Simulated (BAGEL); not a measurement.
**GaBNH4F (SMILES B[NH][GaH][F]): levels of theory compared**

We compute a comparison of 4 runs (HF/6-31G*, B3LYP/6-31G*, B3LYP/def2-SVP, PBE0/def2-SVP) of GaBNH4F. 

Program for the calculation: BAGEL 1.2.2.

5 further runs of the same task are left out: 5 that didn't finish.

**1. The molecule**

GaBNH4F: 8 atoms, total charge 0, spin state singlet. SMILES: `B[NH][GaH][F]`. One bond was lengthened or shortened from a relaxed shape.

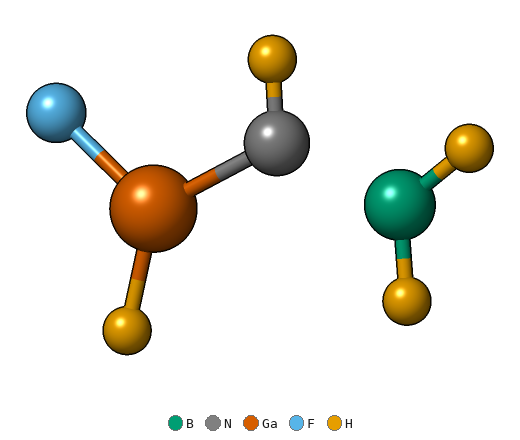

The structure, seen from a chosen angle (boron teal, nitrogen grey, gallium orange, fluorine blue, hydrogen amber).

**2. A single-point energy at HF/6-31G(d) (density fitting with qzvpp-jkfit, spherical functions) (run 1)**

calc.json reads:

```json
{ "bagel" : [

{
  "title" : "molecule",
  "basis" : "6-31gs.json",
  "df_basis" : "qzvpp-jkfit",
  "angstrom" : true,
  "geometry" : [
    { "atom" : "B", "xyz" : [    0.616788,    1.719070,   -0.578779 ] },
    { "atom" : "N", "xyz" : [    0.140200,    0.289630,    0.439490 ] },
    { "atom" : "Ga", "xyz" : [   -0.528370,   -1.377150,   -0.059390 ] },
    { "atom" : "F", "xyz" : [   -0.833780,   -2.420840,    1.304860 ] },
    { "atom" : "H", "xyz" : [    0.507598,    1.632930,   -1.743519 ] },
    { "atom" : "H", "xyz" : [    1.019708,    2.691230,   -0.063129 ] },
    { "atom" : "H", "xyz" : [    0.241200,    0.384070,    1.448530 ] },
    { "atom" : "H", "xyz" : [   -0.833390,   -1.929270,   -1.453050 ] }
  ]
},
{ "title" : "hf" },
{ "title" : "print", "file" : "orbitals.molden", "orbitals" : true }

]}
```

The basis set 6-31G* is read from a file made from the Basis Set Exchange's data (not shown).

Run with:

```bash
$ BAGEL_NUM_THREADS=1 BAGEL calc.json > calc.out
```

Standard output:

```text
* using 1 threads per process

  ===============================================================
  ===============================================================

  *** Geometry ***

  { "atom" : "B", "xyz" : [      1.165560,      3.248571,     -1.093734 ] },
  { "atom" : "N", "xyz" : [      0.264940,      0.547321,      0.830516 ] },
  { "atom" : "Ga", "xyz" : [     -0.998475,     -2.602436,     -0.112231 ] },
  { "atom" : "F", "xyz" : [     -1.575616,     -4.574725,      2.465828 ] },
  { "atom" : "H", "xyz" : [      0.959221,      3.085790,     -3.294773 ] },
  { "atom" : "H", "xyz" : [      1.926969,      5.085688,     -0.119297 ] },
  { "atom" : "H", "xyz" : [      0.455802,      0.725787,      2.737325 ] },
  { "atom" : "H", "xyz" : [     -1.574879,     -3.645792,     -2.745867 ] },

  Number of auxiliary basis functions:      567

  Since a DF basis is specified, we compute 2- and 3-index integrals:
    o Being stored without compression. Storage requirement is 0.031 GB

  Number of basis functions:       82
  Number of electrons      :       56

    * METHOD: MOLECULE                             1.04

  *** RHF ***

  === Nuclear Repulsion ===
   242.7565585757

      * DIIS with orbital gradients will be used.

  === RHF iteration (6-31gs.json) ===
      0      -2103.56506719          0.02456558           0.25
      1      -2103.72049721          0.01864284           0.26
      2      -2103.87607762          0.00167676           0.31
      3      -2103.87806481          0.00071838           0.25
      4      -2103.87834281          0.00014940           0.25
      5      -2103.87836283          0.00004599           0.22
      6      -2103.87836531          0.00002251           0.26
      7      -2103.87836598          0.00000820           0.22
      8      -2103.87836605          0.00000312           0.22
      9      -2103.87836607          0.00000103           0.20
     10      -2103.87836607          0.00000067           0.20
     11      -2103.87836607          0.00000021           0.21
     12      -2103.87836607          0.00000007           0.21
     13      -2103.87836607          0.00000004           0.23
     14      -2103.87836607          0.00000001           0.20
     15      -2103.87836607          0.00000000           0.20
    * SCF iteration converged.

    * Permanent dipole moment:
           (   -0.282306,    -0.862689,     0.671829) a.u.

    * METHOD: HF                                   4.47

    * METHOD: PRINT                                0.01

  ===============================================================
```

It took 6.3 s on 1 thread of Intel Xeon at 2.50GHz (Skylake/Cascade Lake), shared host.

**3. A single-point energy at B3LYP/6-31G(d) (density fitting with qzvpp-jkfit, spherical functions) (run 2)**

input.json reads:

```json
{ "bagel": [

{
  "title": "molecule",
  "basis": "6-31gs.json",
  "df_basis": "qzvpp-jkfit",
  "angstrom": true,
  "geometry": [
    { "atom": "B", "xyz": [    0.616788,    1.719070,   -0.578779 ] },
    { "atom": "N", "xyz": [    0.140200,    0.289630,    0.439490 ] },
    { "atom": "Ga", "xyz": [   -0.528370,   -1.377150,   -0.059390 ] },
    { "atom": "F", "xyz": [   -0.833780,   -2.420840,    1.304860 ] },
    { "atom": "H", "xyz": [    0.507598,    1.632930,   -1.743519 ] },
    { "atom": "H", "xyz": [    1.019708,    2.691230,   -0.063129 ] },
    { "atom": "H", "xyz": [    0.241200,    0.384070,    1.448530 ] },
    { "atom": "H", "xyz": [   -0.833390,   -1.929270,   -1.453050 ] }
  ]
},
{ "title": "ks", "xc_func": "b3lyp" },
{ "title": "print", "file": "orbitals.molden", "orbitals": true }

]}
```

The basis set 6-31G* is read from a file made from the Basis Set Exchange's data (not shown).

Run with:

```bash
$ BAGEL_NUM_THREADS=1 BAGEL input.json > input.out
```

Standard output:

```text
* using 1 threads per process

  ===============================================================
  ===============================================================

  *** Geometry ***

  { "atom" : "B", "xyz" : [      1.165560,      3.248571,     -1.093734 ] },
  { "atom" : "N", "xyz" : [      0.264940,      0.547321,      0.830516 ] },
  { "atom" : "Ga", "xyz" : [     -0.998475,     -2.602436,     -0.112231 ] },
  { "atom" : "F", "xyz" : [     -1.575616,     -4.574725,      2.465828 ] },
  { "atom" : "H", "xyz" : [      0.959221,      3.085790,     -3.294773 ] },
  { "atom" : "H", "xyz" : [      1.926969,      5.085688,     -0.119297 ] },
  { "atom" : "H", "xyz" : [      0.455802,      0.725787,      2.737325 ] },
  { "atom" : "H", "xyz" : [     -1.574879,     -3.645792,     -2.745867 ] },

  Number of auxiliary basis functions:      567

  Since a DF basis is specified, we compute 2- and 3-index integrals:
    o Being stored without compression. Storage requirement is 0.031 GB

  Number of basis functions:       82
  Number of electrons      :       56

    * METHOD: MOLECULE                             0.97

  *** Kohn-Sham DFT ***

    * Removing 13206 points whose weight is below 1.00e-10
    * Grid points: 106042

  === Nuclear Repulsion ===
   242.7565585757

       - DIIS with orbital gradients will be used.

  === KS iteration (b3lyp / 6-31gs.json) ===
      0      -2025.82824497          0.11576703           1.12
      1      -1725.79902383          0.21423024           1.12
      2      -1991.22349396          0.11454254           1.18
      3      -1981.76845193          0.19856021           0.93
      4      -1999.89742990          0.18690657           0.95
      5      -1999.96556111          0.20089614           0.94
      6      -2000.09727527          0.20483901           0.88
      7      -1977.19762748          0.19101802           1.00
      8      -1997.77724530          0.13702059           1.06
      9      -2054.36292555          0.30870768           1.07
     10      -2049.17632040          0.31917467           1.08
     11      -2040.70753860          0.32436545           0.92
     12      -2023.29702029          0.28570415           0.96
     13      -1942.83408197          0.24699990           0.89
     14      -1998.77486434          0.14052547           1.04
     15      -1983.05187025          0.18274823           0.98
     16      -2084.89306790          0.12753067           1.02
     17      -2047.35042889          0.14663048           0.97
     18      -2103.43503906          0.05673207           0.95
     19      -2105.82441557          0.04500597           0.94
     20      -2105.73395264          0.04000999           0.88
     21      -2106.35574248          0.01782549           0.99
     22      -2106.46301721          0.00783667           0.89
     23      -2106.48772677          0.00100349           0.94
     24      -2106.48803137          0.00064280           0.88
     25      -2106.48820472          0.00010138           0.96
     26      -2106.48821017          0.00001685           0.89
     27      -2106.48821029          0.00001250           0.95
     28      -2106.48821038          0.00000056           0.97
     29      -2106.48821038          0.00000070           0.97
     30      -2106.48821038          0.00000018           1.02
     31      -2106.48821038          0.00000009           1.06
     32      -2106.48821038          0.00000002           1.02
     33      -2106.48821038          0.00000002           0.94
     34      -2106.48821038          0.00000000           0.96
    * SCF iteration converged.

    * Permanent dipole moment:
           (   -0.225113,    -0.671425,     0.438468) a.u.

    * METHOD: KS                                  35.80

    * METHOD: PRINT                                0.01

  ===============================================================
```

Run time: 38 s. Hardware: 1 thread of Intel Xeon at 2.50GHz (Skylake/Cascade Lake), shared host; peak memory 0.45 GiB.

Run 3 isn't shown in full; the table further down has it.

**4. The energy at PBE0/def2-SVP (density fitting with qzvpp-jkfit) (run 4)**

Edit input.json of step 3 so:

```diff
@@ -4,5 +4,5 @@
   "title": "molecule",
-  "basis": "6-31gs.json",
+  "basis": "svp",
   "df_basis": "qzvpp-jkfit",
-  "angstrom": true,
+  "angstrom": "true",
   "geometry": [
@@ -18,4 +18,4 @@
 },
-{ "title": "ks", "xc_func": "b3lyp" },
-{ "title": "print", "file": "orbitals.molden", "orbitals": true }
+{ "title": "ks", "xc_func": "pbe0" },
+{ "title": "print", "file": "orbitals.molden", "orbitals": "true" }
```

Run with:

```bash
$ BAGEL_NUM_THREADS=1 BAGEL input.json > input.out
```

Standard output:

```text
* using 1 threads per process

  ===============================================================
  ===============================================================

  *** Geometry ***

  { "atom" : "B", "xyz" : [      1.165560,      3.248571,     -1.093734 ] },
  { "atom" : "N", "xyz" : [      0.264940,      0.547321,      0.830516 ] },
  { "atom" : "Ga", "xyz" : [     -0.998475,     -2.602436,     -0.112231 ] },
  { "atom" : "F", "xyz" : [     -1.575616,     -4.574725,      2.465828 ] },
  { "atom" : "H", "xyz" : [      0.959221,      3.085790,     -3.294773 ] },
  { "atom" : "H", "xyz" : [      1.926969,      5.085688,     -0.119297 ] },
  { "atom" : "H", "xyz" : [      0.455802,      0.725787,      2.737325 ] },
  { "atom" : "H", "xyz" : [     -1.574879,     -3.645792,     -2.745867 ] },

  Number of auxiliary basis functions:      567

  Since a DF basis is specified, we compute 2- and 3-index integrals:
    o Being stored without compression. Storage requirement is 0.040 GB

  Number of basis functions:       94
  Number of electrons      :       56

    * METHOD: MOLECULE                             1.06

  *** Kohn-Sham DFT ***

    * Removing 13206 points whose weight is below 1.00e-10
    * Grid points: 106042

  === Nuclear Repulsion ===
   242.7565585757

       - DIIS with orbital gradients will be used.

  === KS iteration (pbe0 / svp) ===
      0      -2032.75715718          0.09995178           1.11
      1      -1734.10526545          0.20085114           0.92
      2      -2006.63916435          0.09274207           1.15
      3      -1953.17792569          0.18296741           1.01
      4      -1977.96537658          0.17246279           1.11
      5      -1978.73756415          0.16899810           1.13
      6      -1979.02750570          0.16818924           1.00
      7      -1978.01934670          0.17201818           0.93
      8      -2010.53712144          0.10365455           1.10
      9      -2086.46660674          0.09858219           1.06
     10      -2031.59917591          0.15367151           1.04
     11      -2016.03839119          0.20207676           0.99
     12      -2000.84383972          0.18010911           0.91
     13      -2019.86035836          0.21052131           0.93
     14      -2067.85174365          0.11727590           0.91
     15      -2071.69110162          0.19459329           0.90
     16      -2102.24348473          0.06246229           1.08
     17      -2103.04087583          0.06497067           1.04
     18      -2105.60911270          0.01911845           0.97
     19      -2105.74431068          0.01525496           1.02
     20      -2105.87386452          0.00312138           0.95
     21      -2105.87929547          0.00148593           0.95
     22      -2105.88018298          0.00084557           1.06
     23      -2105.88057573          0.00005534           1.08
     24      -2105.88057712          0.00003189           0.96
     25      -2105.88057759          0.00000720           1.03
     26      -2105.88057762          0.00000191           0.95
     27      -2105.88057762          0.00000122           0.96
     28      -2105.88057762          0.00000088           0.92
     29      -2105.88057762          0.00000019           0.94
     30      -2105.88057762          0.00000003           1.09
     31      -2105.88057762          0.00000003           0.99
     32      -2105.88057762          0.00000001           1.18
    * SCF iteration converged.

    * Permanent dipole moment:
           (   -0.216319,    -0.653163,     0.467068) a.u.

    * METHOD: KS                                  35.04

    * METHOD: PRINT                                0.02

  ===============================================================
```

It took 37 s on 1 thread of Intel Xeon at 2.50GHz (Skylake/Cascade Lake), shared host; peak memory 0.5 GiB.

**5. All runs side by side**

```tsv
run	level	energy (Eh)	dipole moment (D)	HOMO energy (eV)	LUMO energy (eV)	wall time
1	HF/6-31G* (density fitting with qzvpp-jkfit, spherical functions)	-2103.878366	2.87	-10.51	2.05	6.3 s
2	B3LYP/6-31G* (density fitting with qzvpp-jkfit, spherical functions)	-2106.488210	2.12	-7.25	-1.64	38 s
3	B3LYP/def2-SVP (density fitting with qzvpp-jkfit)	-2106.391429	2.06	-7.40	-1.88	40 s
4	PBE0/def2-SVP (density fitting with qzvpp-jkfit)	-2105.880578	2.11	-7.66	-1.67	37 s
```

**6. Summary of results**

```
            quantity           value
 run 4: total energy  -2105.88058 Eh
run 4: dipole moment          2.11 D
  run 4: HOMO energy        -7.66 eV
  run 4: LUMO energy        -1.67 eV
run 4: HOMO–LUMO gap         5.99 eV
```

**Reading.** The dipole moment (its size) runs from 2.06 D (B3LYP/def2-SVP) to 2.87 D (HF/6-31G*). The two ends differ in method and basis. The HOMO–LUMO gap runs from 5.52 eV (B3LYP/def2-SVP) to 12.57 eV (HF/6-31G*). Totals of different functionals can't be ranked against each other. All runs together took 2 min, the longest 40 s.
